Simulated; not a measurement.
```xyz
12
charge 0, multiplicity 1
Al    0.2986    0.0810   -0.2834
N     1.8926   -0.2153    0.4370
C    -0.5986   -1.3957   -1.1953
C    -0.4739    1.8690   -0.1285
H     2.4414    0.4714    0.9286
H     2.3815   -1.0955    0.4165
H    -1.5716   -1.6094   -0.7404
H    -0.7962   -1.1509   -2.2443
H    -0.0159   -2.3204   -1.1770
H    -0.6629    2.3047   -1.1153
H    -1.4404    1.8396    0.3855
H     0.1701    2.5618    0.4195
```

What structure does this define?

Formula C₂H₈AlN. The point group is C2v. Coordination: 1 Al trigonal planar; 1 N trigonal planar; 2 C tetrahedral.

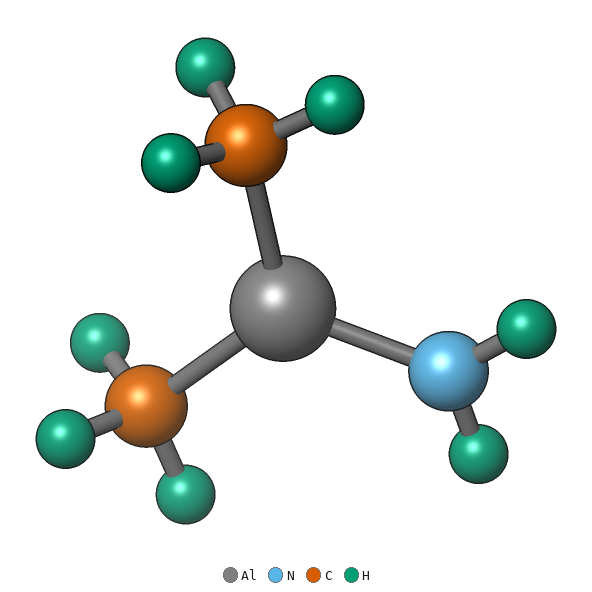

(Drawn from a calculation with the program.)

Cost: a run of the B97M-V/def2-TZVPP calculation behind this (12 atoms in its input) took 5.5 s of wall time on 4 threads of Arm Neoverse V2. The host was shared, and the program was a development build.
